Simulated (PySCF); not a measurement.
**C4H9BN2: spin–spin coupling calculation**

System: C4H9BN2, SMILES CC#CB(N)NC.
Method: HF/cc-pVDZ indirect spin-spin coupling, non-relativistic, gas phase (PySCF 2.14.0).

The geometry comes from this level: GFN2-xTB. It belongs to a series of runs on one base structure; here: HF/cc-pVDZ; grid level 4; level_shift 0.2. Figures and captions count atoms from 1; the log counts them from 0 in places.

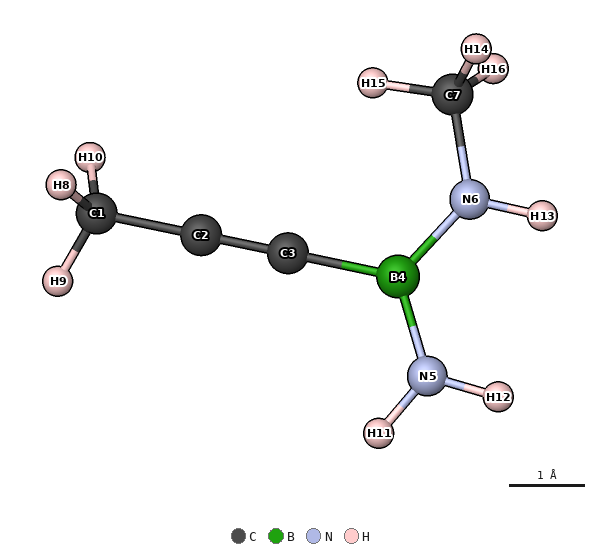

Figure 1. The structure (ball-and-stick view, seen at a tilt; atoms are numbered from 1 in the order of the input). Bond lengths as drawn: B–C 1.53 Å, B–N 1.41 Å, C–C 1.20 to 1.45 Å, C–H 1.09 to 1.10 Å, C–N 1.44 Å and H–N 1.00 to 1.01 Å.

Summary

```csv
quantity,value
outcome,converged
total energy,−290.360234 hartree
HOMO,−9.45 eV
LUMO,4.66 eV
dipole moment,0.41 D
hardware,"1 CPU thread, shared host"
wall time,15 s
peak memory,0.69 GiB
```

Settings chosen away from the usual ones: HF/cc-pVDZ; grid level 4; level_shift 0.2.

Input
```
{"job": {"kind": "j", "xc": "HF", "basis": "cc-pVDZ", "scf": {"level_shift": 0.2}, "grid": 4}, "charge": 0, "multiplicity": 1}
C      3.150220    -0.194546     0.069336
C      1.746473     0.031916    -0.211973
C      0.580493     0.222813    -0.445996
B     -0.896920     0.458907    -0.747297
N     -1.294593     0.755726    -2.065972
N     -1.854307     0.380119     0.279517
C     -1.617123     0.084470     1.668478
H      3.595407     0.706359     0.493167
H      3.682045    -0.451861    -0.847295
H      3.264716    -1.011390     0.782838
H     -0.645389     0.825214    -2.827040
H     -2.247709     0.919583    -2.335973
H     -2.828578     0.532579     0.067426
H     -1.962431     0.900098     2.314019
H     -0.547910    -0.050135     1.820122
H     -2.131994    -0.833427     1.975231
```

The first line tells a small driver script what to run in PySCF; the rest is the geometry in Å.

Command:
```bash
OMP_NUM_THREADS=1 python <driver script> task.json out
```

Log
```
final grid: 339664 points
cycle   1  E = -290.2467990906  dE =  1.556e+00  |g| = 5.630e-01  |ddm| = 6.689e+00
cycle   2  E = -290.3463822869  dE = -9.958e-02  |g| = 1.942e-01  |ddm| = 1.212e+00
cycle   3  E = -290.3579975687  dE = -1.162e-02  |g| = 7.340e-02  |ddm| = 4.889e-01
cycle   4  E = -290.3600421321  dE = -2.045e-03  |g| = 1.924e-02  |ddm| = 1.877e-01
cycle   5  E = -290.3602064840  dE = -1.644e-04  |g| = 5.777e-03  |ddm| = 5.410e-02
cycle   6  E = -290.3602298621  dE = -2.338e-05  |g| = 1.995e-03  |ddm| = 2.449e-02
cycle   7  E = -290.3602329545  dE = -3.092e-06  |g| = 7.972e-04  |ddm| = 8.831e-03
cycle   8  E = -290.3602335585  dE = -6.040e-07  |g| = 3.625e-04  |ddm| = 3.457e-03
cycle   9  E = -290.3602337357  dE = -1.772e-07  |g| = 2.010e-04  |ddm| = 1.348e-03
cycle  10  E = -290.3602338073  dE = -7.161e-08  |g| = 1.001e-04  |ddm| = 7.568e-04
cycle  11  E = -290.3602338272  dE = -1.993e-08  |g| = 3.883e-05  |ddm| = 4.459e-04
cycle  12  E = -290.3602338301  dE = -2.909e-09  |g| = 1.739e-05  |ddm| = 1.691e-04
cycle  13  E = -290.3602338306  dE = -4.882e-10  |g| = 6.801e-06  |ddm| = 7.419e-05
level shift removed, Fock matrix diagonalised once more
converged SCF energy = -290.3602338306

Indirect spin-spin couplings (Hz)
  i      j    bonds     total        FC       PSO       DSO        SD
  0 C    1 C    1    123.616   125.055    -1.615     0.176         -
  0 C    2 C    2    -30.105   -29.744    -0.224    -0.137         -
  0 C    3 B    3      7.005     6.959     0.070    -0.058     0.033
  0 C    4 N    4      2.156     2.149    -0.006     0.015    -0.002
  0 C    5 N    4      1.860     1.853    -0.004     0.015    -0.003
  0 C    6 C    5     -0.328    -0.318     0.009    -0.019         -
  0 C    7 H    1    174.148   172.739     0.838     0.571         -
  0 C    8 H    1    174.221   172.818     0.834     0.569         -
  0 C    9 H    1    174.216   172.810     0.835     0.571         -
  0 C   10 H    5      0.565     0.607     0.028    -0.070         -
  0 C   11 H    5     -0.201    -0.113     0.163    -0.251         -
  0 C   12 H    5      0.491     0.583     0.168    -0.260         -
  0 C   14 H    6      0.273     0.276    -0.077     0.074         -
  1 C    2 C    1    264.537   254.879     9.525     0.133         -
  1 C    3 B    2      0.571    -0.863     1.103    -0.101     0.433
  1 C    4 N    3     -8.422    -8.394     0.115     0.022    -0.165
  1 C    5 N    3     -7.293    -7.304     0.186     0.020    -0.195
  1 C    6 C    4      1.213     1.222     0.006    -0.015         -
  1 C    7 H    2    -55.590   -55.292    -0.117    -0.181         -
  1 C    8 H    2    -53.890   -53.551    -0.151    -0.187         -
  1 C    9 H    2    -54.380   -54.052    -0.143    -0.184         -
  1 C   10 H    4     -2.363    -2.208    -0.080    -0.075         -
  1 C   11 H    4      1.134     1.217     0.323    -0.406         -
  1 C   12 H    4     -1.393    -1.243     0.263    -0.413         -
  1 C   14 H    5     -1.333    -1.059    -0.511     0.237         -
  2 C    3 B    1    150.995   151.451    -1.184     0.339     0.389
  2 C    4 N    2      4.166     4.142    -0.090    -0.009     0.123
  2 C    5 N    2      3.900     3.884    -0.116    -0.015     0.147
  2 C    6 C    3      1.359     1.360    -0.033     0.032         -
  2 C    7 H    3     39.595    39.387     0.607    -0.399         -
  2 C    8 H    3     38.926    38.715     0.613    -0.402         -
  2 C    9 H    3     39.150    38.938     0.612    -0.401         -
  2 C   10 H    3      3.915     3.739     0.061     0.114         -
  2 C   11 H    3      6.889     7.047     0.320    -0.478         -
  2 C   12 H    3      7.982     8.113     0.336    -0.467         -
  2 C   13 H    4     -0.354    -0.354     0.142    -0.142         -
  2 C   14 H    4      0.820     0.441    -0.125     0.504         -
  2 C   15 H    4     -0.362    -0.367     0.135    -0.130         -
  3 B    4 N    1    -39.938   -41.548     1.834    -0.110    -0.115
  3 B    5 N    1    -40.433   -42.133     1.986    -0.129    -0.157
  3 B    6 C    2      0.619     0.761    -0.084    -0.055    -0.003
  3 B    7 H    4     -7.530    -7.469     0.114    -0.190     0.014
  3 B    8 H    4     -7.576    -7.521     0.119    -0.190     0.017
  3 B    9 H    4     -7.570    -7.513     0.120    -0.193     0.016
  3 B   10 H    2      2.522     3.539    -0.169    -0.749    -0.099
  3 B   11 H    2      0.616     1.676    -0.151    -0.782    -0.127
  3 B   12 H    2      0.229     1.288    -0.296    -0.631    -0.133
  3 B   13 H    3      2.463     2.643     0.273    -0.443    -0.010
  3 B   14 H    3      3.472     3.587    -0.278     0.177    -0.013
  3 B   15 H    3      2.183     2.362     0.260    -0.428    -0.012
  4 N    5 N    2      1.423     1.277    -0.065    -0.000     0.211
  4 N    6 C    3     -1.216    -1.237     0.004     0.032    -0.015
  4 N    7 H    5     -1.857    -1.894    -0.032     0.058     0.011
  4 N    8 H    5     -2.435    -2.467    -0.012     0.035     0.009
  4 N    9 H    5     -2.179    -2.210    -0.044     0.070     0.005
  4 N   10 H    1    -93.479   -90.513    -2.529    -0.290    -0.147
  4 N   11 H    1    -90.549   -87.380    -2.727    -0.298    -0.144
  4 N   12 H    3     -0.642    -0.837     0.108    -0.003     0.090
  4 N   13 H    4     -0.216    -0.257    -0.074     0.111     0.004
  4 N   14 H    4      0.161     0.104    -0.037     0.102    -0.008
  4 N   15 H    4     -0.231    -0.272    -0.073     0.110     0.004
  5 N    6 C    1    -28.234   -27.488    -0.098    -0.082    -0.567
  5 N    7 H    5     -1.728    -1.768    -0.026     0.051     0.015
  5 N    8 H    5     -1.931    -1.961    -0.043     0.070     0.003
  5 N    9 H    5     -1.914    -1.950    -0.018     0.042     0.013
  5 N   10 H    3     -2.981    -3.099    -0.124     0.229     0.013
  5 N   11 H    3     -0.184    -0.400     0.118     0.002     0.095
  5 N   12 H    1    -92.219   -88.856    -2.866    -0.412    -0.085
  5 N   13 H    2      1.973     2.042    -0.166     0.091     0.005
  5 N   14 H    2      3.246     3.434    -0.218     0.055    -0.024
  5 N   15 H    2      1.947     2.013    -0.165     0.091     0.007
  6 C    8 H    6      0.397     0.452     0.101    -0.156         -
  6 C    9 H    6      0.330     0.344    -0.002    -0.011         -
  6 C   10 H    4      1.258     1.401     0.251    -0.395         -
  6 C   12 H    2     -3.505    -3.463     0.445    -0.487         -
  6 C   13 H    1    156.988   155.838     0.472     0.678         -
  6 C   14 H    1    159.932   158.891     0.311     0.730         -
  6 C   15 H    1    157.016   155.866     0.471     0.679         -
  7 H    8 H    2    -34.396   -33.796     2.290    -2.890         -
  7 H    9 H    2    -34.808   -34.212     2.283    -2.879         -
  7 H   10 H    6     -0.874    -0.730     0.216    -0.359         -
  7 H   11 H    6     -0.652    -0.355     0.589    -0.886         -
  7 H   12 H    6     -1.162    -0.860     0.600    -0.902         -
  7 H   15 H    7     -0.155     0.024     0.379    -0.558         -
  8 H    9 H    2    -33.666   -33.068     2.287    -2.885         -
  8 H   10 H    6     -0.517    -0.513    -0.123     0.119         -
  8 H   11 H    6      0.325     0.600     0.540    -0.814         -
  8 H   12 H    6     -0.659    -0.345     0.627    -0.941         -
  8 H   13 H    7     -0.226     0.006     0.501    -0.734         -
  8 H   14 H    7     -0.514    -0.336     0.286    -0.464         -
  8 H   15 H    7     -0.263    -0.055     0.437    -0.645         -
  9 H   10 H    6     -0.798    -0.587     0.380    -0.591         -
  9 H   12 H    6     -0.773    -0.475     0.591    -0.889         -
  9 H   13 H    7     -0.179    -0.054     0.252    -0.377         -
 10 H   11 H    2    -10.121    -9.697     5.023    -5.447         -
 10 H   12 H    4     -0.494     0.250     1.472    -2.217         -
 10 H   13 H    5     -0.767    -0.336     0.938    -1.369         -
 10 H   14 H    5     -0.617    -0.225     0.767    -1.159         -
 10 H   15 H    5     -0.794    -0.365     0.933    -1.362         -
 11 H   12 H    4      0.792     0.306    -1.041     1.527         -
 11 H   13 H    5     -0.523    -0.251     0.620    -0.892         -
 11 H   14 H    5     -0.468    -0.032     0.904    -1.339         -
 11 H   15 H    5     -0.539    -0.265     0.622    -0.896         -
 12 H   13 H    3      1.628     1.833     0.726    -0.930         -
 12 H   14 H    3     11.786    12.869     2.608    -3.690         -
 12 H   15 H    3      1.352     1.580     0.762    -0.991         -
 13 H   14 H    2    -23.318   -22.744     1.910    -2.484         -
 13 H   15 H    2    -18.872   -18.307     2.028    -2.593         -
 14 H   15 H    2    -23.247   -22.678     1.907    -2.476         -
```

Hardware: one thread of Arm Neoverse V1. The machine was shared with other jobs.
